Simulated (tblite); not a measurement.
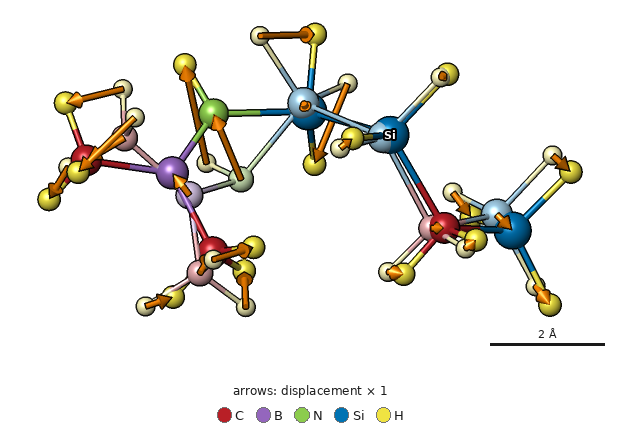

A relaxation of C₃H₁₆BNSi₃. The starting structure is drawn faded, the final one solid; orange arrows show the displacements, at their true length. The two geometries are superimposed by the best rigid fit.

A ball-and-stick model, seen at a tilt.

Computed with tblite 0.8.0, GFN2-xTB geometry optimisation, gas phase. 

Atoms of which element are displaced furthest, and by how much?

Hydrogen: up to 2.24 Å, against 1.45 Å for nitrogen.

What did the optimiser do to the structure, and how much energy did it gain?

An H atom moves most after the best rigid fit: 2.24 Å. Largest moves by element: H 2.24 Å, N 1.45 Å, C 0.79 Å, B 0.51 Å, Si 0.41 Å. Near-neighbour distances that change, for instance: B–N 1.528 → 1.402 Å, Si–Si 2.233 → 2.311 Å, C–Si 1.869 → 1.908 Å, C–H 1.123 → 1.087 Å. Bond angles that change, for instance: B–N–Si 109.5° → 129.9°, B–N–H 107.4° → 115.6°, N–Si–H 110.3° → 102.7°. Among other motions, groups turn about Si–Si by about 60°, B–C by about 45°. The energy falls by 25.8 kcal/mol in 220 geometry steps.

Cost: the GFN2-xTB geometry optimisation behind this (24 atoms in its input) took 2 s on one thread of Arm Neoverse V2, with a peak memory of 0.19 GiB. The host was shared with other jobs, which can slow a run.
